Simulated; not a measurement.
## Electronic structure of C$_{2}$H$_{8}$Si$_{2}$ in real space

Input file:

```
crystal:
  periodic: [false, false, false]
  atoms:
    - { symbol: C, position_ang: [-0.7679, 1.0407, -0.6051] }
    - { symbol: C, position_ang: [-0.3969, 0.0186, 0.3333] }
    - { symbol: Si, position_ang: [1.314, -0.0499, 0.8719] }
    - { symbol: Si, position_ang: [0.2602, -1.5746, -0.3175] }
    - { symbol: H, position_ang: [-0.126, 1.2168, -1.4775] }
    - { symbol: H, position_ang: [-1.8053, 0.8712, -1.0325] }
    - { symbol: H, position_ang: [-0.8759, 2.0501, -0.0945] }
    - { symbol: H, position_ang: [-1.0775, -0.0424, 1.1304] }
    - { symbol: H, position_ang: [1.4619, -0.1935, 2.4009] }
    - { symbol: H, position_ang: [2.2164, 0.9212, 0.1932] }
    - { symbol: H, position_ang: [0.3037, -1.5911, -1.7734] }
    - { symbol: H, position_ang: [-0.4298, -2.7224, 0.4046] }
basis:
  gaussian: { orbitals: "6-31G*" }
hamiltonian:
  xc: b3lyp
  dispersion: d4
relax:
  f_tol: 0.02
  max_steps: 40
scf:
  lower_state_search: "off"
output:
  orbitals: {}
```

Launched as:

```sh
dft run input.yaml --threads 1 --pin off --max-ram 2048MiB --backend cpu --events-out ev --progress --plain --runs-dir out
```

The fields are those of the relaxed geometry.

The calculation used an electronic-structure code, RKS B3LYP-D4/6-31G*.

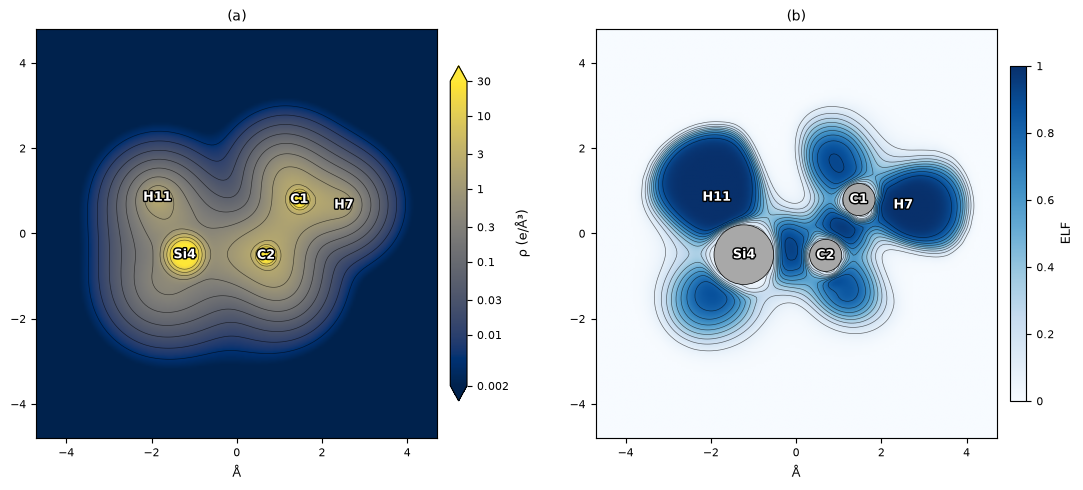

Figure 1. (a) electron density; (b) electron localisation function on the plane of atoms C2, Si4 and H11. Grey discs cover the atomic cores in the ELF map.

### Read the bonding off the picture.

The plane passes through C, Si and H nuclei. C–C (1.53 Å): the density is about 1.6 e/Å³ at the midpoint; the ELF peaks at about 0.95 between the atoms: a covalent bond. C–Si (1.92 Å): ρ at the midpoint is about 0.86 e/Å³; the ELF peaks at about 0.90 between the atoms, as expected for a covalent bond. C–H (1.10 Å): ρ is about 1.9 e/Å³ halfway; the ELF climbs to about 1 towards the hydrogen, as it does in any bond to H (a covalent bond by its length). Si–H (1.48 Å): ρ at the midpoint is about 0.77 e/Å³; the ELF climbs to about 1 towards the hydrogen.

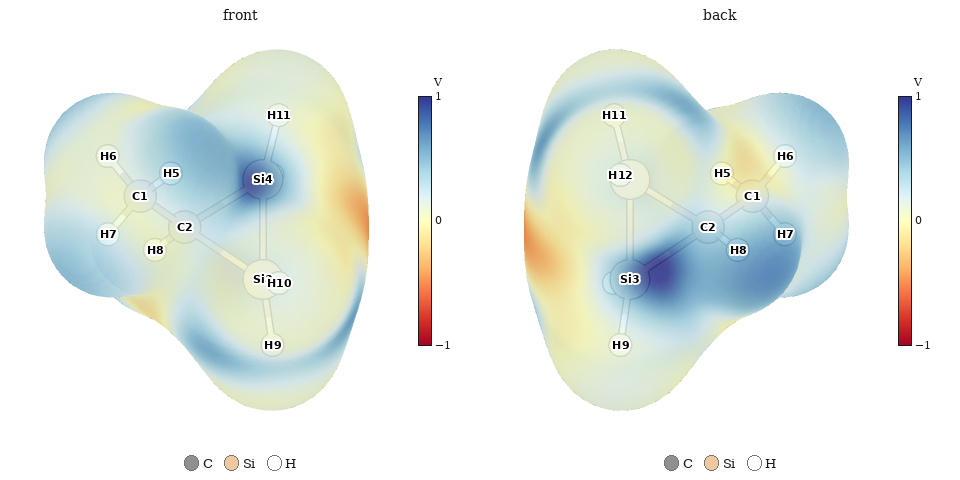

Figure 2. The molecular electrostatic potential painted on the density surface at 0.002 e/bohr³, seen from the front and from behind; the colour scale runs from red (negative) to blue (positive).

### Which sites attract a positive test charge, and which a negative one?

A positive charge is drawn to the negative regions and a negative charge to the positive ones. The most negative region (about −0.4 V) lies over H12, the most positive (about +0.9 V) over Si3 and Si4.

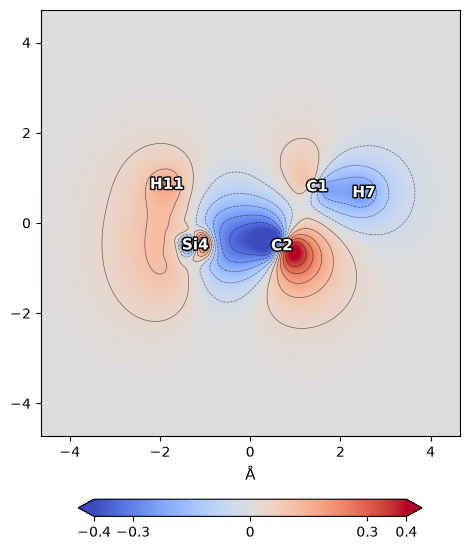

Figure 3. The HOMO−1 on the plane of atoms C2, Si4 and H11 (values in Å⁻³ᐟ²; the overall sign is arbitrary).

### Where does this orbital lie, and at what energy?

It lies mainly on C2 (about 40 %), Si3 (about 15 %), Si4 (about 15 %) and C1 (about 10 %). Its energy is −6.93 eV.

Time and hardware: the B3LYP-D4/6-31G* relaxation behind this (12 atoms in its input) took 18 s (wall time) on one thread of Arm Neoverse V1, with a peak memory of 0.15 GiB. The host was shared, and the program was a development build.
